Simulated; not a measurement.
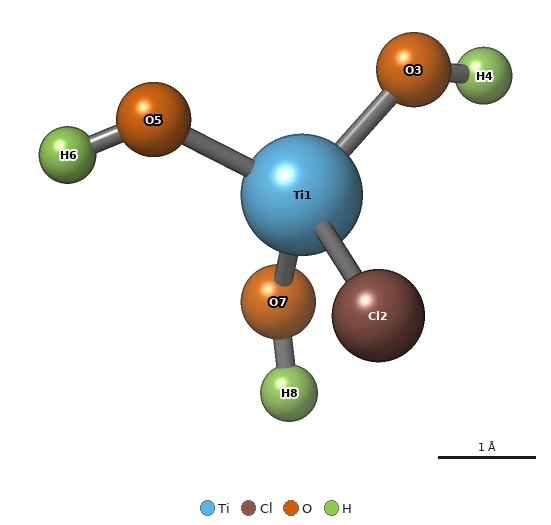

Fig. 1: The input geometry (ball-and-stick view, seen at a tilt; atoms are numbered from 1 in the order of the input). Sticks mark near contacts. Bond lengths as drawn: Cl–Ti 2.23 Å, H–O 0.97 Å and O–Ti 1.78 to 1.79 Å.

## TiH3ClO3: molecular dynamics (part 1 of 2)

TiH3ClO3, computed with RKS PBE/def2-SVP.

It belongs to a series of runs on one base structure; here: dynamics from the start. Figures and captions count atoms from 1; the log counts them from 0 in places.

Log:
```
Engine: dft, aarch64-unknown-linux-gnu
Functional definition: PBE
  parameter kappa = 0.804
  parameter beta = 0.06672455060314922
  exchange = pbe_x(kappa = kappa, mu = beta*pi^2/3)
  correlation = pbe_c(beta = beta)
1178 factors; their error is unknown
mean field evaluation 1: about -41787.9371 eV, gradient 1.0e2 eV
mean field evaluation 2: about -41328.1024 eV, gradient 4.5e2 eV
mean field evaluation 4: about -41783.4270 eV, gradient 1.1e2 eV
mean field evaluation 8: about -41805.4696 eV, gradient 3.0e0 eV
mean field evaluation 16: about -41805.4512 eV, gradient 6.3e-3 eV
mean field -41805.45123204 eV, -1536.3219960249 hartree, gradient 1.6e-5 eV, S^2 0.000000; 0 other end points of the search recorded, 0 dependent functions left out
the calculation of the forces begins
reference -41805.45133877 eV, -1536.3219999471 hartree; 33, 33 occupied and 73, 73 virtual orbitals, 1178 factors
md step     0: t =     0.00 fs  T =   500.0 K  F+E_penalty+E_count = -41805.45123204 eV  E_kin = 0.387780 eV  conserved = -41805.06345205 eV  (31 SCF iters)
these checks for a lower state are left out or cut short: starts, cluster_reference, orbital_swaps, neighbouring_geometries, increment
1178 factors; their error is unknown
mean field -41805.44932830 eV, -1536.3219260638 hartree, gradient 1.4e-5 eV, S^2 0.000000; 0 other end points of the search recorded, 0 dependent functions left out
the calculation of the forces begins
reference -41805.44943493 eV, -1536.3219299823 hartree; 33, 33 occupied and 73, 73 virtual orbitals, 1178 factors
md step     1: t =     0.25 fs  T =   497.6 K  F+E_penalty+E_count = -41805.44932830 eV  E_kin = 0.385898 eV  conserved = -41805.06343038 eV  (32 SCF iters)
[... from here on the SCF iterations and repeated set-up lines of each step are left out, up to the last step ...]
md step     2: t =     0.50 fs  T =   490.6 K  F+E_penalty+E_count = -41805.44384897 eV  E_kin = 0.380462 eV  conserved = -41805.06338701 eV  (32 SCF iters)
md step     3: t =     0.75 fs  T =   479.8 K  F+E_penalty+E_count = -41805.43545373 eV  E_kin = 0.372125 eV  conserved = -41805.06332915 eV  (32 SCF iters)
md step     4: t =     1.00 fs  T =   466.5 K  F+E_penalty+E_count = -41805.42504239 eV  E_kin = 0.361778 eV  conserved = -41805.06326415 eV  (32 SCF iters)
md step     5: t =     1.25 fs  T =   451.9 K  F+E_penalty+E_count = -41805.41363614 eV  E_kin = 0.350437 eV  conserved = -41805.06319926 eV  (32 SCF iters)
md step     6: t =     1.50 fs  T =   437.3 K  F+E_penalty+E_count = -41805.40226437 eV  E_kin = 0.339124 eV  conserved = -41805.06314056 eV  (32 SCF iters)
md step     7: t =     1.75 fs  T =   423.9 K  F+E_penalty+E_count = -41805.39186683 eV  E_kin = 0.328774 eV  conserved = -41805.06309251 eV  (32 SCF iters)
md step     8: t =     2.00 fs  T =   412.8 K  F+E_penalty+E_count = -41805.38321632 eV  E_kin = 0.320157 eV  conserved = -41805.06305884 eV  (32 SCF iters)
md step     9: t =     2.25 fs  T =   404.6 K  F+E_penalty+E_count = -41805.37685977 eV  E_kin = 0.313818 eV  conserved = -41805.06304167 eV  (32 SCF iters)
md step    10: t =     2.50 fs  T =   399.8 K  F+E_penalty+E_count = -41805.37308066 eV  E_kin = 0.310039 eV  conserved = -41805.06304211 eV  (32 SCF iters)
md step    11: t =     2.75 fs  T =   398.2 K  F+E_penalty+E_count = -41805.37187992 eV  E_kin = 0.308820 eV  conserved = -41805.06306018 eV  (32 SCF iters)
md step    12: t =     3.00 fs  T =   399.6 K  F+E_penalty+E_count = -41805.37297551 eV  E_kin = 0.309881 eV  conserved = -41805.06309482 eV  (32 SCF iters)
md step    13: t =     3.25 fs  T =   403.2 K  F+E_penalty+E_count = -41805.37582113 eV  E_kin = 0.312677 eV  conserved = -41805.06314386 eV  (32 SCF iters)
md step    14: t =     3.50 fs  T =   408.0 K  F+E_penalty+E_count = -41805.37964421 eV  E_kin = 0.316441 eV  conserved = -41805.06320344 eV  (32 SCF iters)
md step    15: t =     3.75 fs  T =   412.9 K  F+E_penalty+E_count = -41805.38350694 eV  E_kin = 0.320238 eV  conserved = -41805.06326888 eV  (33 SCF iters)
md step    16: t =     4.00 fs  T =   416.5 K  F+E_penalty+E_count = -41805.38638703 eV  E_kin = 0.323054 eV  conserved = -41805.06333351 eV  (33 SCF iters)
md step    17: t =     4.25 fs  T =   417.6 K  F+E_penalty+E_count = -41805.38728170 eV  E_kin = 0.323892 eV  conserved = -41805.06339015 eV  (33 SCF iters)
md step    18: t =     4.50 fs  T =   415.0 K  F+E_penalty+E_count = -41805.38532551 eV  E_kin = 0.321895 eV  conserved = -41805.06343071 eV  (33 SCF iters)
md step    19: t =     4.75 fs  T =   408.1 K  F+E_penalty+E_count = -41805.37991566 eV  E_kin = 0.316468 eV  conserved = -41805.06344781 eV  (32 SCF iters)
md step    20: t =     5.00 fs  T =   396.3 K  F+E_penalty+E_count = -41805.37082635 eV  E_kin = 0.307390 eV  conserved = -41805.06343592 eV  (33 SCF iters)
md step    21: t =     5.25 fs  T =   380.2 K  F+E_penalty+E_count = -41805.35829135 eV  E_kin = 0.294898 eV  conserved = -41805.06339297 eV  (33 SCF iters)
md step    22: t =     5.50 fs  T =   360.7 K  F+E_penalty+E_count = -41805.34303041 eV  E_kin = 0.279709 eV  conserved = -41805.06332185 eV  (33 SCF iters)
md step    23: t =     5.75 fs  T =   339.1 K  F+E_penalty+E_count = -41805.32619844 eV  E_kin = 0.262967 eV  conserved = -41805.06323103 eV  (33 SCF iters)
md step    24: t =     6.00 fs  T =   317.3 K  F+E_penalty+E_count = -41805.30924839 eV  E_kin = 0.246114 eV  conserved = -41805.06313407 eV  (33 SCF iters)
md step    25: t =     6.25 fs  T =   297.4 K  F+E_penalty+E_count = -41805.29371804 eV  E_kin = 0.230671 eV  conserved = -41805.06304729 eV  (33 SCF iters)
md step    26: t =     6.50 fs  T =   281.1 K  F+E_penalty+E_count = -41805.28097473 eV  E_kin = 0.217988 eV  conserved = -41805.06298662 eV  (33 SCF iters)
md step    27: t =     6.75 fs  T =   269.5 K  F+E_penalty+E_count = -41805.27196990 eV  E_kin = 0.209006 eV  conserved = -41805.06296357 eV  (33 SCF iters)
md step    28: t =     7.00 fs  T =   263.1 K  F+E_penalty+E_count = -41805.26706187 eV  E_kin = 0.204080 eV  conserved = -41805.06298232 eV  (33 SCF iters)
md step    29: t =     7.25 fs  T =   261.6 K  F+E_penalty+E_count = -41805.26595202 eV  E_kin = 0.202913 eV  conserved = -41805.06303855 eV  (33 SCF iters)
md step    30: t =     7.50 fs  T =   263.8 K  F+E_penalty+E_count = -41805.26775097 eV  E_kin = 0.204630 eV  conserved = -41805.06312072 eV  (33 SCF iters)
md step    31: t =     7.75 fs  T =   268.1 K  F+E_penalty+E_count = -41805.27115644 eV  E_kin = 0.207943 eV  conserved = -41805.06321306 eV  (33 SCF iters)
md step    32: t =     8.00 fs  T =   272.6 K  F+E_penalty+E_count = -41805.27469720 eV  E_kin = 0.211398 eV  conserved = -41805.06329939 eV  (33 SCF iters)
md step    33: t =     8.25 fs  T =   275.4 K  F+E_penalty+E_count = -41805.27698508 eV  E_kin = 0.213619 eV  conserved = -41805.06336624 eV  (32 SCF iters)
md step    34: t =     8.50 fs  T =   275.3 K  F+E_penalty+E_count = -41805.27692554 eV  E_kin = 0.213520 eV  conserved = -41805.06340568 eV  (32 SCF iters)
md step    35: t =     8.75 fs  T =   271.3 K  F+E_penalty+E_count = -41805.27385150 eV  E_kin = 0.210437 eV  conserved = -41805.06341464 eV  (32 SCF iters)
md step    36: t =     9.00 fs  T =   263.3 K  F+E_penalty+E_count = -41805.26757464 eV  E_kin = 0.204180 eV  conserved = -41805.06339509 eV  (32 SCF iters)
md step    37: t =     9.25 fs  T =   251.4 K  F+E_penalty+E_count = -41805.25836044 eV  E_kin = 0.195008 eV  conserved = -41805.06335238 eV  (32 SCF iters)
md step    38: t =     9.50 fs  T =   236.7 K  F+E_penalty+E_count = -41805.24684822 eV  E_kin = 0.183554 eV  conserved = -41805.06329378 eV  (32 SCF iters)
md step    39: t =     9.75 fs  T =   220.1 K  F+E_penalty+E_count = -41805.23393913 eV  E_kin = 0.170712 eV  conserved = -41805.06322710 eV  (32 SCF iters)
md step    40: t =    10.00 fs  T =   203.1 K  F+E_penalty+E_count = -41805.22067320 eV  E_kin = 0.157514 eV  conserved = -41805.06315956 eV  (32 SCF iters)
md step    41: t =    10.25 fs  T =   187.0 K  F+E_penalty+E_count = -41805.20811164 eV  E_kin = 0.145014 eV  conserved = -41805.06309789 eV  (32 SCF iters)
md step    42: t =    10.50 fs  T =   173.0 K  F+E_penalty+E_count = -41805.19723213 eV  E_kin = 0.134185 eV  conserved = -41805.06304692 eV  (32 SCF iters)
md step    43: t =    10.75 fs  T =   162.3 K  F+E_penalty+E_count = -41805.18884561 eV  E_kin = 0.125835 eV  conserved = -41805.06301048 eV  (32 SCF iters)
md step    44: t =    11.00 fs  T =   155.4 K  F+E_penalty+E_count = -41805.18353310 eV  E_kin = 0.120542 eV  conserved = -41805.06299127 eV  (32 SCF iters)
md step    45: t =    11.25 fs  T =   152.9 K  F+E_penalty+E_count = -41805.18160320 eV  E_kin = 0.118613 eV  conserved = -41805.06299044 eV  (32 SCF iters)
md step    46: t =    11.50 fs  T =   154.8 K  F+E_penalty+E_count = -41805.18307069 eV  E_kin = 0.120063 eV  conserved = -41805.06300814 eV  (32 SCF iters)
md step    47: t =    11.75 fs  T =   160.7 K  F+E_penalty+E_count = -41805.18765415 eV  E_kin = 0.124611 eV  conserved = -41805.06304332 eV  (32 SCF iters)
md step    48: t =    12.00 fs  T =   169.8 K  F+E_penalty+E_count = -41805.19479364 eV  E_kin = 0.131700 eV  conserved = -41805.06309387 eV  (32 SCF iters)
md step    49: t =    12.25 fs  T =   181.2 K  F+E_penalty+E_count = -41805.20368858 eV  E_kin = 0.140533 eV  conserved = -41805.06315587 eV  (33 SCF iters)
md step    50: t =    12.50 fs  T =   193.6 K  F+E_penalty+E_count = -41805.21335935 eV  E_kin = 0.150135 eV  conserved = -41805.06322461 eV  (33 SCF iters)
md step    51: t =    12.75 fs  T =   205.6 K  F+E_penalty+E_count = -41805.22272924 eV  E_kin = 0.159436 eV  conserved = -41805.06329326 eV  (33 SCF iters)
md step    52: t =    13.00 fs  T =   215.8 K  F+E_penalty+E_count = -41805.23073029 eV  E_kin = 0.167376 eV  conserved = -41805.06335398 eV  (32 SCF iters)
md step    53: t =    13.25 fs  T =   223.1 K  F+E_penalty+E_count = -41805.23642599 eV  E_kin = 0.173027 eV  conserved = -41805.06339941 eV  (32 SCF iters)
md step    54: t =    13.50 fs  T =   226.6 K  F+E_penalty+E_count = -41805.23913737 eV  E_kin = 0.175716 eV  conserved = -41805.06342143 eV  (32 SCF iters)
md step    55: t =    13.75 fs  T =   225.8 K  F+E_penalty+E_count = -41805.23856325 eV  E_kin = 0.175149 eV  conserved = -41805.06341431 eV  (32 SCF iters)
md step    56: t =    14.00 fs  T =   221.1 K  F+E_penalty+E_count = -41805.23486591 eV  E_kin = 0.171490 eV  conserved = -41805.06337573 eV  (32 SCF iters)
md step    57: t =    14.25 fs  T =   213.3 K  F+E_penalty+E_count = -41805.22870043 eV  E_kin = 0.165392 eV  conserved = -41805.06330850 eV  (32 SCF iters)
md step    58: t =    14.50 fs  T =   203.7 K  F+E_penalty+E_count = -41805.22116491 eV  E_kin = 0.157944 eV  conserved = -41805.06322113 eV  (32 SCF iters)
md step    59: t =    14.75 fs  T =   194.1 K  F+E_penalty+E_count = -41805.21366294 eV  E_kin = 0.150536 eV  conserved = -41805.06312720 eV  (32 SCF iters)
md step    60: t =    15.00 fs  T =   186.5 K  F+E_penalty+E_count = -41805.20768889 eV  E_kin = 0.144646 eV  conserved = -41805.06304323 eV  (32 SCF iters)
md step    61: t =    15.25 fs  T =   182.6 K  F+E_penalty+E_count = -41805.20457054 eV  E_kin = 0.141585 eV  conserved = -41805.06298515 eV  (32 SCF iters)
md step    62: t =    15.50 fs  T =   183.4 K  F+E_penalty+E_count = -41805.20522227 eV  E_kin = 0.142258 eV  conserved = -41805.06296452 eV  (32 SCF iters)
md step    63: t =    15.75 fs  T =   189.5 K  F+E_penalty+E_count = -41805.20996743 eV  E_kin = 0.146982 eV  conserved = -41805.06298555 eV  (32 SCF iters)
md step    64: t =    16.00 fs  T =   200.4 K  F+E_penalty+E_count = -41805.21847400 eV  E_kin = 0.155430 eV  conserved = -41805.06304378 eV  (32 SCF iters)
md step    65: t =    16.25 fs  T =   214.9 K  F+E_penalty+E_count = -41805.22982061 eV  E_kin = 0.166693 eV  conserved = -41805.06312787 eV  (33 SCF iters)
md step    66: t =    16.50 fs  T =   231.4 K  F+E_penalty+E_count = -41805.24267237 eV  E_kin = 0.179450 eV  conserved = -41805.06322226 eV  (33 SCF iters)
md step    67: t =    16.75 fs  T =   247.8 K  F+E_penalty+E_count = -41805.25552171 eV  E_kin = 0.192211 eV  conserved = -41805.06331100 eV  (33 SCF iters)
md step    68: t =    17.00 fs  T =   262.5 K  F+E_penalty+E_count = -41805.26693736 eV  E_kin = 0.203556 eV  conserved = -41805.06338101 eV  (33 SCF iters)
md step    69: t =    17.25 fs  T =   273.8 K  F+E_penalty+E_count = -41805.27577159 eV  E_kin = 0.212348 eV  conserved = -41805.06342400 eV  (32 SCF iters)
md step    70: t =    17.50 fs  T =   280.9 K  F+E_penalty+E_count = -41805.28129473 eV  E_kin = 0.217858 eV  conserved = -41805.06343698 eV  (32 SCF iters)
md step    71: t =    17.75 fs  T =   283.4 K  F+E_penalty+E_count = -41805.28324769 eV  E_kin = 0.219826 eV  conserved = -41805.06342176 eV  (32 SCF iters)
md step    72: t =    18.00 fs  T =   281.7 K  F+E_penalty+E_count = -41805.28182072 eV  E_kin = 0.218437 eV  conserved = -41805.06338332 eV  (32 SCF iters)
md step    73: t =    18.25 fs  T =   276.3 K  F+E_penalty+E_count = -41805.27757851 eV  E_kin = 0.214250 eV  conserved = -41805.06332866 eV  (32 SCF iters)
md step    74: t =    18.50 fs  T =   268.3 K  F+E_penalty+E_count = -41805.27135325 eV  E_kin = 0.208088 eV  conserved = -41805.06326560 eV  (32 SCF iters)
md step    75: t =    18.75 fs  T =   259.1 K  F+E_penalty+E_count = -41805.26412476 eV  E_kin = 0.200924 eV  conserved = -41805.06320067 eV  (32 SCF iters)
md step    76: t =    19.00 fs  T =   249.8 K  F+E_penalty+E_count = -41805.25690740 eV  E_kin = 0.193767 eV  conserved = -41805.06314073 eV  (32 SCF iters)
md step    77: t =    19.25 fs  T =   241.8 K  F+E_penalty+E_count = -41805.25064623 eV  E_kin = 0.187555 eV  conserved = -41805.06309090 eV  (32 SCF iters)
md step    78: t =    19.50 fs  T =   236.1 K  F+E_penalty+E_count = -41805.24613369 eV  E_kin = 0.183079 eV  conserved = -41805.06305463 eV  (32 SCF iters)
md step    79: t =    19.75 fs  T =   233.3 K  F+E_penalty+E_count = -41805.24394700 eV  E_kin = 0.180913 eV  conserved = -41805.06303447 eV  (31 SCF iters)
md step    80: t =    20.00 fs  T =   233.9 K  F+E_penalty+E_count = -41805.24440518 eV  E_kin = 0.181373 eV  conserved = -41805.06303217 eV  (32 SCF iters)
md step    81: t =    20.25 fs  T =   237.9 K  F+E_penalty+E_count = -41805.24754485 eV  E_kin = 0.184497 eV  conserved = -41805.06304780 eV  (32 SCF iters)
md step    82: t =    20.50 fs  T =   245.0 K  F+E_penalty+E_count = -41805.25311675 eV  E_kin = 0.190036 eV  conserved = -41805.06308034 eV  (32 SCF iters)
md step    83: t =    20.75 fs  T =   254.6 K  F+E_penalty+E_count = -41805.26060157 eV  E_kin = 0.197474 eV  conserved = -41805.06312792 eV  (32 SCF iters)
md step    84: t =    21.00 fs  T =   265.7 K  F+E_penalty+E_count = -41805.26924552 eV  E_kin = 0.206058 eV  conserved = -41805.06318742 eV  (32 SCF iters)
md step    85: t =    21.25 fs  T =   277.0 K  F+E_penalty+E_count = -41805.27811693 eV  E_kin = 0.214864 eV  conserved = -41805.06325321 eV  (32 SCF iters)
md step    86: t =    21.50 fs  T =   287.4 K  F+E_penalty+E_count = -41805.28618840 eV  E_kin = 0.222869 eV  conserved = -41805.06331917 eV  (32 SCF iters)
md step    87: t =    21.75 fs  T =   295.3 K  F+E_penalty+E_count = -41805.29243765 eV  E_kin = 0.229060 eV  conserved = -41805.06337803 eV  (32 SCF iters)
md step    88: t =    22.00 fs  T =   299.8 K  F+E_penalty+E_count = -41805.29596593 eV  E_kin = 0.232544 eV  conserved = -41805.06342180 eV  (32 SCF iters)
md step    89: t =    22.25 fs  T =   300.0 K  F+E_penalty+E_count = -41805.29612400 eV  E_kin = 0.232681 eV  conserved = -41805.06344287 eV  (32 SCF iters)
md step    90: t =    22.50 fs  T =   295.5 K  F+E_penalty+E_count = -41805.29262902 eV  E_kin = 0.229194 eV  conserved = -41805.06343546 eV  (32 SCF iters)
md step    91: t =    22.75 fs  T =   286.6 K  F+E_penalty+E_count = -41805.28565096 eV  E_kin = 0.222254 eV  conserved = -41805.06339720 eV  (32 SCF iters)
md step    92: t =    23.00 fs  T =   274.0 K  F+E_penalty+E_count = -41805.27584386 eV  E_kin = 0.212513 eV  conserved = -41805.06333053 eV  (32 SCF iters)
md step    93: t =    23.25 fs  T =   259.2 K  F+E_penalty+E_count = -41805.26430102 eV  E_kin = 0.201057 eV  conserved = -41805.06324353 eV  (32 SCF iters)
md step    94: t =    23.50 fs  T =   244.0 K  F+E_penalty+E_count = -41805.25242434 eV  E_kin = 0.189275 eV  conserved = -41805.06314923 eV  (32 SCF iters)
md step    95: t =    23.75 fs  T =   230.4 K  F+E_penalty+E_count = -41805.24171778 eV  E_kin = 0.178654 eV  conserved = -41805.06306363 eV  (32 SCF iters)
md step    96: t =    24.00 fs  T =   219.9 K  F+E_penalty+E_count = -41805.23353773 eV  E_kin = 0.170535 eV  conserved = -41805.06300233 eV  (32 SCF iters)
md step    97: t =    24.25 fs  T =   213.9 K  F+E_penalty+E_count = -41805.22885128 eV  E_kin = 0.165874 eV  conserved = -41805.06297681 eV  (32 SCF iters)
md step    98: t =    24.50 fs  T =   212.8 K  F+E_penalty+E_count = -41805.22805874 eV  E_kin = 0.165067 eV  conserved = -41805.06299149 eV  (32 SCF iters)
md step    99: t =    24.75 fs  T =   216.5 K  F+E_penalty+E_count = -41805.23092466 eV  E_kin = 0.167882 eV  conserved = -41805.06304290 eV  (31 SCF iters)
these checks for a lower state are left out or cut short: starts, cluster_reference, orbital_swaps, neighbouring_geometries, increment
1178 factors; their error is unknown
mean field -41805.23663249 eV, -1536.3141096368 hartree, gradient 1.3e-5 eV, S^2 0.000000; 0 other end points of the search recorded, 0 dependent functions left out
the calculation of the forces begins
reference -41805.23673885 eV, -1536.3141135455 hartree; 33, 33 occupied and 73, 73 virtual orbitals, 1178 factors
1178 factors; their error is unknown
mean field evaluation 832: about -41805.2366 eV, gradient 1.3e-5 eV
mean field -41805.23663249 eV, -1536.3141096368 hartree, gradient 1.3e-5 eV, S^2 0.000000; 1 other end points of the search recorded, 0 dependent functions left out
the calculation of the forces begins
reference -41805.23673885 eV, -1536.3141135455 hartree; 33, 33 occupied and 73, 73 virtual orbitals, 1178 factors
md step   100: t =    25.00 fs  T =   223.7 K  F+E_penalty+E_count = -41805.23663249 eV  E_kin = 0.173512 eV  conserved = -41805.06312039 eV  (32 SCF iters)
```

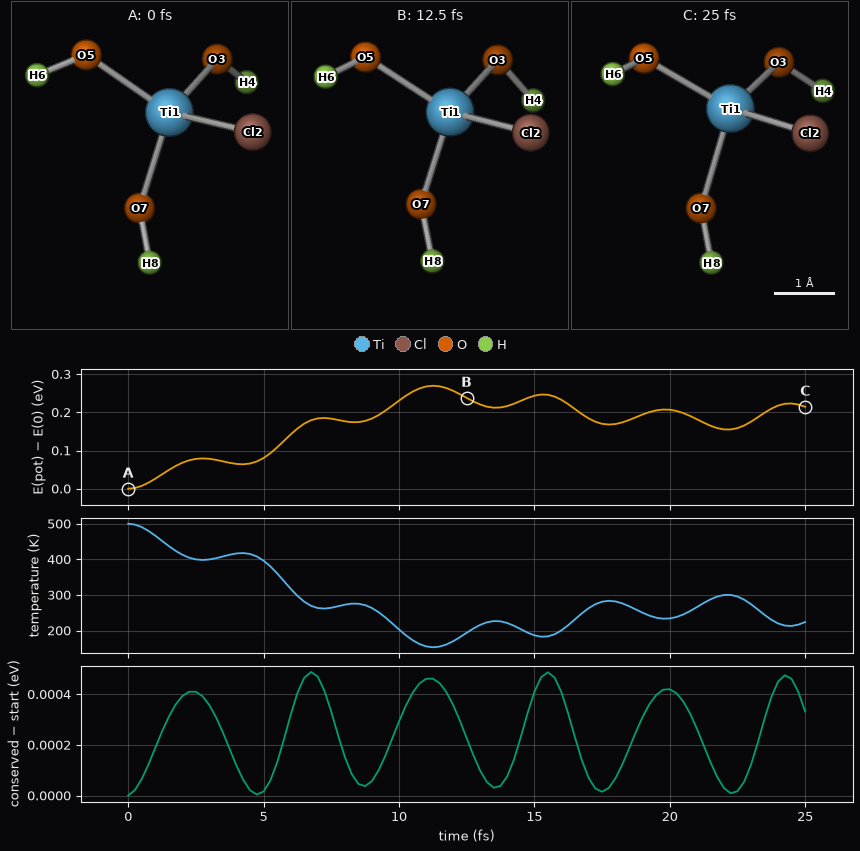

Fig. 2: Frames of the molecular dynamics (ball-and-stick, seen at a tilt) above the curves, on which the letters mark them. The trajectory kept here has 101 frames over 25 fs. The temperature starts at 500 K, ranges from 153 to 500 K and averages 241 K over the second half. The potential energy ends 0.215 eV above its first value. The conserved quantity stays within 0.00049 eV. After an unweighted best fit of the last frame on the first, the root-mean-square displacement is 0.21 Å, and H6 has moved furthest (0.34 Å).

```
Total energy: -41805.23673885 eV, -1536.3141135455 hartree
Atom 0 at     0.004334     0.034078     0.023555 Å, force    -0.840723    -2.087276    -0.939010 eV/Å
Atom 1 at    -0.040492     0.030847     2.193580 Å, force     0.113178     0.166984     0.890332 eV/Å
Atom 2 at     1.671727    -0.129704    -0.637092 Å, force     0.099924     0.115956     0.165284 eV/Å
Atom 3 at     2.182947    -0.927365    -0.389271 Å, force    -0.011505     0.127609    -0.147531 eV/Å
Atom 4 at    -0.912866     1.396599    -0.653638 Å, force     1.157774     0.216290    -0.420292 eV/Å
Atom 5 at    -1.795164     1.635609    -0.389244 Å, force    -1.171439     0.313163     0.240202 eV/Å
Atom 6 at    -0.906354    -1.507345    -0.370887 Å, force     1.196571     2.610986    -0.426833 eV/Å
Atom 7 at    -1.236057    -2.335313    -0.074211 Å, force    -0.543780    -1.463711     0.637848 eV/Å
Dipole moment:    -0.195202    -0.357800     0.033241 e Å
```

Cost: the PBE/def2-SVP dynamics run behind this (8 atoms in its input) needed 3.9 min on 2 threads of Arm Neoverse V1, with a peak memory of 0.16 GiB. Launch command: `dft run input.yaml --threads 2 --pin off --max-ram 3072MiB --backend cpu --events-out ev --progress --plain --runs-dir out`. The host was shared, and the program was a development build.
